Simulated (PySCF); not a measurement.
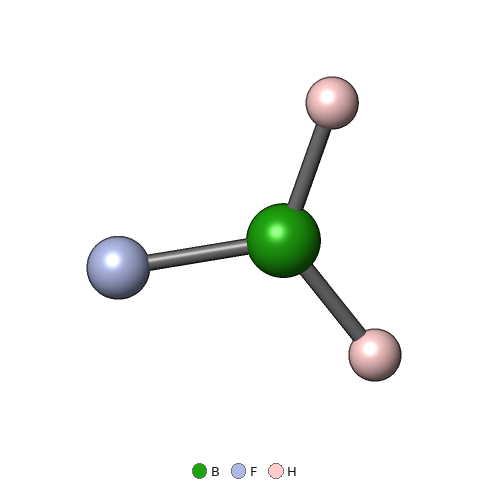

The geometry was computed by an optimisation with PBE0-D4/def2-TZVP. No frequency run is at hand to confirm it as a minimum. Method: CCSD(T)/CBS estimate, frozen core: MP2 correlation extrapolated from def2-TZVPP and def2-QZVPP, CCSD(T) minus MP2 from the smaller set (PySCF 2.14.0).

### Estimate the T1 diagnostic.

0.013.
